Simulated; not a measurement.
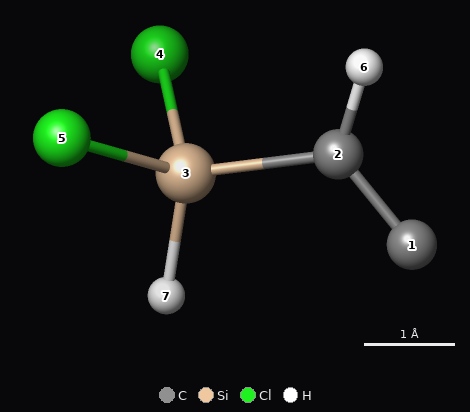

*The starting structure (ball-and-stick view, seen at a tilt; atoms are numbered from 1 in the order of the input).*

# Geometry relaxation, with input and output: C₂H₂Cl₂Si (part 1 of 2)

C₂H₂Cl₂Si, computed with wB97X-V/def2-SVP, RKS.

Figures and captions count atoms from 1; the log counts them from 0 in places.

## Input file
```yaml
crystal:
  periodic: [false, false, false]
  atoms:
    - symbol: C
      position_ang: [-0.467200, 1.549800, 0.659300]
    - symbol: C
      position_ang: [-0.193600, 0.279100, 0.737900]
    - symbol: Si
      position_ang: [0.301600, -0.635800, -0.791100]
    - symbol: Cl
      position_ang: [-1.013100, -2.166600, -1.130900]
    - symbol: Cl
      position_ang: [2.164100, -1.443500, -0.534600]
    - symbol: H
      position_ang: [-0.249600, -0.262100, 1.689000]
    - symbol: H
      position_ang: [0.322500, 0.245600, -1.971100]
basis:
  gaussian:
    orbitals: def2-SVP
total_charge: 0
hamiltonian:
  xc: {name: wB97X-V}
relax: {}
```

Run as:
```bash
dft run run.yaml --threads 1 --pin off --max-ram 3480MiB --events-out events.jsonl --progress --plain --runs-dir runs
```

## What the program printed
```
The last accepted step is kept in runs//last_step.txt (removed where the run ends without a failure and the disk answers)
Functional definition: wB97X-V
  name "wB97X-V"
  parameter omega = 0.3/bohr
  parameter cx = 0.167
  parameter cx1 = 0.603
  parameter cx2 = 1.194
  parameter css0 = 0.556
  parameter css1 = -0.257
  parameter cos0 = 1.219
  parameter cos1 = -1.850
  parameter b = 6.0
  parameter c = 0.01
  exchange = spin_sum(e_x_unif_sr(omega)*poly(b97_u_x, 1 - cx, cx1, cx2)) + cx*exact_x_sr(omega) + exact_x_lr(omega)
  correlation = spin_sum(e_c_pw_same_spin*poly(b97_u_same, css0, css1))
      + integral(e_c_pw_opposite_spin*poly(b97_u_opposite, cos0, cos1)) + vv10(b, c)
958 factors; integrals over basis functions are off by at most 3.3e-4 eV
323 factors; integrals over basis functions are off by at most 3.8e-7 eV
mean field evaluation 1: about -35009.0844 eV, gradient 2.7e1 eV
mean field evaluation 2: about -35010.3983 eV, gradient 1.7e1 eV
mean field evaluation 4: about -35011.1102 eV, gradient 7.6e-1 eV
mean field evaluation 8: about -35011.1304 eV, gradient 3.5e-2 eV
mean field evaluation 16: about -35011.1304 eV, gradient 2.0e-5 eV
mean field -35011.13037579 eV, -1286.6353099138 hartree, gradient 2.0e-5 eV, S^2 0.000000; 0 other end points of the search recorded, 0 dependent functions left out
the calculation of the forces begins
reference -35011.13037440 eV, -1286.6353098628 hartree; 31, 31 occupied and 61, 61 virtual orbitals, 958 factors
relax step   1: F+E_penalty+E_count = -35011.13037579 eV  Δ(F+E_penalty+E_count) = +0.000e0 eV  max|allowed force component| = 4.978e-1 eV/Å  Δτ_max = 0.0000 Å  (30 SCF iters, accepted)
these checks for a lower state are left out or cut short: starts, cluster_reference, orbital_swaps, neighbouring_geometries, increment
958 factors; integrals over basis functions are off by at most 3.3e-4 eV
323 factors; integrals over basis functions are off by at most 3.8e-7 eV
mean field -35011.14137595 eV, -1286.6357141620 hartree, gradient 1.0e-5 eV, S^2 0.000000; 0 other end points of the search recorded, 0 dependent functions left out
[... from here on the field's lines of each further geometry are left out, up to the last ...]
relax step   2: F+E_penalty+E_count = -35011.14137595 eV  Δ(F+E_penalty+E_count) = -1.100e-2 eV  max|allowed force component| = 2.565e-1 eV/Å  Δτ_max = 0.0362 Å  (34 SCF iters, accepted)
relax step   3: F+E_penalty+E_count = -35011.14451662 eV  Δ(F+E_penalty+E_count) = -3.141e-3 eV  max|allowed force component| = 1.807e-1 eV/Å  Δτ_max = 0.0140 Å  (36 SCF iters, accepted)
relax step   4: F+E_penalty+E_count = -35011.15442427 eV  Δ(F+E_penalty+E_count) = -9.908e-3 eV  max|allowed force component| = 1.413e-1 eV/Å  Δτ_max = 0.0717 Å  (34 SCF iters, accepted)
relax step   5: F+E_penalty+E_count = -35011.16639437 eV  Δ(F+E_penalty+E_count) = -1.197e-2 eV  max|allowed force component| = 6.539e-1 eV/Å  Δτ_max = 0.1162 Å  (34 SCF iters, accepted)
relax step   6: F+E_penalty+E_count = -35011.17145567 eV  Δ(F+E_penalty+E_count) = -5.061e-3 eV  max|allowed force component| = 5.602e-1 eV/Å  Δτ_max = 0.0265 Å  (35 SCF iters, accepted)
relax step   7: F+E_penalty+E_count = -35011.17973757 eV  Δ(F+E_penalty+E_count) = -8.282e-3 eV  max|allowed force component| = 2.508e-1 eV/Å  Δτ_max = 0.0776 Å  (35 SCF iters, accepted)
relax step   8: F+E_penalty+E_count = -35011.18682165 eV  Δ(F+E_penalty+E_count) = -7.084e-3 eV  max|allowed force component| = 3.674e-1 eV/Å  Δτ_max = 0.0713 Å  (34 SCF iters, accepted)
relax step   9: F+E_penalty+E_count = -35011.18704073 eV  Δ(F+E_penalty+E_count) = -2.191e-4 eV  max|allowed force component| = 1.764e0 eV/Å  Δτ_max = 0.1325 Å  (34 SCF iters, accepted)
relax step  10: F+E_penalty+E_count = -35011.35492455 eV  Δ(F+E_penalty+E_count) = -1.679e-1 eV  max|allowed force component| = 1.556e0 eV/Å  Δτ_max = 0.1511 Å  (33 SCF iters, accepted)
relax step  11: F+E_penalty+E_count = -35011.28403157 eV  Δ(F+E_penalty+E_count) = +7.089e-2 eV  max|allowed force component| = 6.306e0 eV/Å  Δτ_max = 0.1969 Å  (37 SCF iters, rejected (line search))
relax step  12: F+E_penalty+E_count = -35011.52932836 eV  Δ(F+E_penalty+E_count) = -1.744e-1 eV  max|allowed force component| = 2.152e0 eV/Å  Δτ_max = 0.0943 Å  (33 SCF iters, accepted)
relax step  13: F+E_penalty+E_count = -35011.69282817 eV  Δ(F+E_penalty+E_count) = -1.635e-1 eV  max|allowed force component| = 1.725e0 eV/Å  Δτ_max = 0.0973 Å  (34 SCF iters, accepted)
relax step  14: F+E_penalty+E_count = -35011.89137723 eV  Δ(F+E_penalty+E_count) = -1.985e-1 eV  max|allowed force component| = 1.802e0 eV/Å  Δτ_max = 0.1495 Å  (34 SCF iters, accepted)
relax step  15: F+E_penalty+E_count = -35012.12612280 eV  Δ(F+E_penalty+E_count) = -2.347e-1 eV  max|allowed force component| = 2.013e0 eV/Å  Δτ_max = 0.1963 Å  (34 SCF iters, accepted)
relax step  16: F+E_penalty+E_count = -35012.33677134 eV  Δ(F+E_penalty+E_count) = -2.106e-1 eV  max|allowed force component| = 1.593e0 eV/Å  Δτ_max = 0.2000 Å  (34 SCF iters, accepted)
relax step  17: F+E_penalty+E_count = -35012.45758707 eV  Δ(F+E_penalty+E_count) = -1.208e-1 eV  max|allowed force component| = 4.792e0 eV/Å  Δτ_max = 0.1951 Å  (34 SCF iters, accepted)
relax step  18: F+E_penalty+E_count = -35012.67325207 eV  Δ(F+E_penalty+E_count) = -2.157e-1 eV  max|allowed force component| = 1.792e0 eV/Å  Δτ_max = 0.1964 Å  (33 SCF iters, accepted)
relax step  19: F+E_penalty+E_count = -35012.82499922 eV  Δ(F+E_penalty+E_count) = -1.517e-1 eV  max|allowed force component| = 8.791e-1 eV/Å  Δτ_max = 0.2000 Å  (33 SCF iters, accepted)
relax step  20: F+E_penalty+E_count = -35012.91737664 eV  Δ(F+E_penalty+E_count) = -9.238e-2 eV  max|allowed force component| = 1.936e-1 eV/Å  Δτ_max = 0.2000 Å  (33 SCF iters, accepted)
relax step  21: F+E_penalty+E_count = -35012.94960152 eV  Δ(F+E_penalty+E_count) = -3.222e-2 eV  max|allowed force component| = 7.377e-2 eV/Å  Δτ_max = 0.1612 Å  (34 SCF iters, accepted)
relax step  22: F+E_penalty+E_count = -35012.94930252 eV  Δ(F+E_penalty+E_count) = +2.990e-4 eV  max|allowed force component| = 7.446e-2 eV/Å  Δτ_max = 0.0261 Å  (33 SCF iters, rejected (line search))
relax step  23: F+E_penalty+E_count = -35012.95022651 eV  Δ(F+E_penalty+E_count) = -6.250e-4 eV  max|allowed force component| = 5.764e-2 eV/Å  Δτ_max = 0.0125 Å  (27 SCF iters, accepted)
the calculation of the forces begins
reference -35012.95026561 eV, -1286.7021896313 hartree; 31, 31 occupied and 61, 61 virtual orbitals, 958 factors
relax step  24: F+E_penalty+E_count = -35012.95026708 eV  Δ(F+E_penalty+E_count) = -4.058e-5 eV  max|allowed force component| = 2.970e-3 eV/Å  Δτ_max = 0.0015 Å  (23 SCF iters, accepted)
958 factors; integrals over basis functions are off by at most 4.0e-4 eV
323 factors; integrals over basis functions are off by at most 4.1e-7 eV
mean field evaluation 192: about -35012.9503 eV, gradient 2.2e-5 eV
```

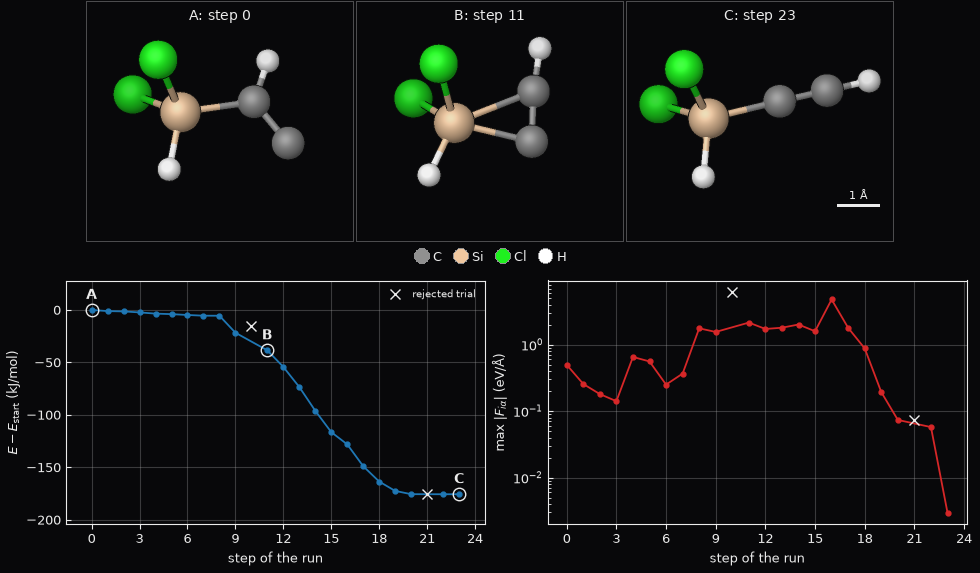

*Frames of the relaxation (ball-and-stick view, seen at a tilt) above the curves, on which the letters mark them (the first geometry is step 0 here and step 1 in the log).*

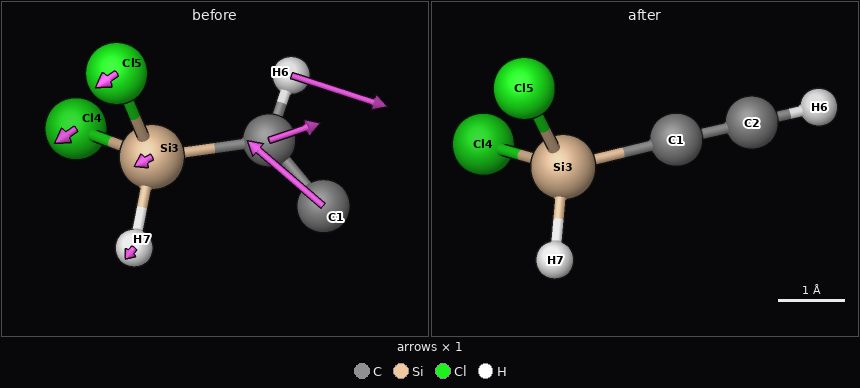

*Before (left) and after (right) the relaxation, at one scale (ball-and-stick view, seen at a tilt). The pink arrows give the displacements, at true length.*

H6 moves most after the best rigid fit: 1.57 Å. By element the largest moves are H 1.57 Å, C 1.55 Å, Cl 0.43 Å, Si 0.34 Å. Among the contacts that change: C2–Si3 1.849 → 3.040 Å, C1–Si3 2.733 → 1.826 Å, C1–C2 1.302 → 1.214 Å, C2–H6 1.096 → 1.078 Å. New bonds form: C1–Si3 (2.73 → 1.83 Å). Bonds break: C2–Si3 (1.85 → 3.04 Å). Among the angles that change: C1–C2–H6 121.6° → 179.9°. The energy falls by 175.6 kJ/mol in 23 geometry steps. The largest force component goes from 0.5 to 0.003 eV/Å. The line search rejected the trial steps at points 10, 21 (counted from 0) and went back. (Atoms are counted from 1 in the order of the input.)

```
mean field -35012.95026708 eV, -1286.7021896852 hartree, gradient 4.5e-5 eV, S^2 0.000000; 1 other end points of the search recorded, 0 dependent functions left out
the calculation of the forces begins
reference -35012.95026561 eV, -1286.7021896313 hartree; 31, 31 occupied and 61, 61 virtual orbitals, 958 factors
Total energy: -35012.95026561 eV, -1286.7021896313 hartree
Atom 0 at    -0.084891    -0.032372     0.529502 Å, force    -0.000426     0.001095     0.001928 eV/Å
Atom 1 at    -0.382387     0.348020     1.643828 Å, force     0.000813    -0.001025    -0.002970 eV/Å
Atom 2 at     0.358569    -0.579960    -1.154965 Å, force    -0.000132    -0.001384     0.000589 eV/Å
Atom 3 at    -0.935477    -2.060440    -1.737612 Å, force     0.000310     0.000339    -0.000194 eV/Å
Atom 4 at     2.269511    -1.324070    -1.133315 Å, force    -0.000533     0.000486    -0.000352 eV/Å
Atom 5 at    -0.646146     0.683218     2.634343 Å, force    -0.000406     0.000394     0.001484 eV/Å
Atom 6 at     0.285522     0.532103    -2.123282 Å, force     0.000373     0.000095    -0.000485 eV/Å
Dipole moment:    -0.117586     0.312615     0.242968 e Å
```

## Trajectory as extended XYZ (Å, eV, eV/Å), 24 frames, from step=1 to step=24
```
7
Properties=species:S:1:pos:R:3:forces:R:3 step=1 energy=-35011.13038
C    -0.4672    1.5498    0.6593    0.1171  -0.4569  -0.0719
C    -0.1936    0.2791    0.7379   -0.1497   0.4978   0.1950
Si    0.3016   -0.6358   -0.7911    0.0850   0.0216  -0.4812
Cl   -1.0131   -2.1666   -1.1309   -0.0945  -0.0458   0.0730
Cl    2.1641   -1.4435   -0.5346    0.0740  -0.0081   0.1046
H    -0.2496   -0.2621    1.6890   -0.0210  -0.0641   0.1895
H     0.3225    0.2456   -1.9711   -0.0109   0.0554  -0.0091
7
Properties=species:S:1:pos:R:3:forces:R:3 step=2 energy=-35011.14138
C    -0.4608    1.5292    0.6490    0.0452  -0.1124  -0.1055
C    -0.1892    0.2642    0.7328   -0.0943   0.2038   0.2565
Si    0.3054   -0.6303   -0.8177    0.0237  -0.0470  -0.0692
Cl   -1.0350   -2.1573   -1.1036    0.0487   0.0275  -0.0304
Cl    2.1692   -1.4283   -0.5023   -0.0421   0.0069  -0.0474
H    -0.2461   -0.2766    1.6888    0.0082  -0.0437   0.0096
H     0.3212    0.2657   -1.9885    0.0107  -0.0352  -0.0135
7
Properties=species:S:1:pos:R:3:forces:R:3 step=3 energy=-35011.14452
C    -0.4602    1.5293    0.6453    0.0222  -0.0008  -0.1172
C    -0.1915    0.2664    0.7423   -0.0379   0.0164   0.1807
Si    0.3048   -0.6298   -0.8153    0.0027   0.0046  -0.0190
Cl   -1.0298   -2.1578   -1.1121    0.0143   0.0131  -0.0090
Cl    2.1679   -1.4302   -0.5119   -0.0144   0.0065  -0.0143
H    -0.2496   -0.2711    1.7012    0.0144  -0.0373  -0.0310
H     0.3231    0.2597   -1.9910   -0.0013  -0.0025   0.0097
7
Properties=species:S:1:pos:R:3:forces:R:3 step=4 energy=-35011.15442
C    -0.4439    1.5126    0.5776    0.0406  -0.1118  -0.0864
C    -0.1959    0.2569    0.7745   -0.0223   0.0304   0.1038
Si    0.3024   -0.6281   -0.8049   -0.0388   0.1151   0.0606
Cl   -1.0261   -2.1523   -1.1289   -0.0286  -0.0258   0.0174
Cl    2.1681   -1.4257   -0.5290    0.0285  -0.0123   0.0290
H    -0.2570   -0.2682    1.7412    0.0294  -0.0192  -0.1413
H     0.3171    0.2713   -1.9721   -0.0088   0.0237   0.0170
```

Time and hardware: the run behind this (7 atoms in its input) took 5.2 min (wall time) on one thread of Intel Xeon Platinum 8375C (Ice Lake). The host was shared, so the time is rough. The program was a development build.
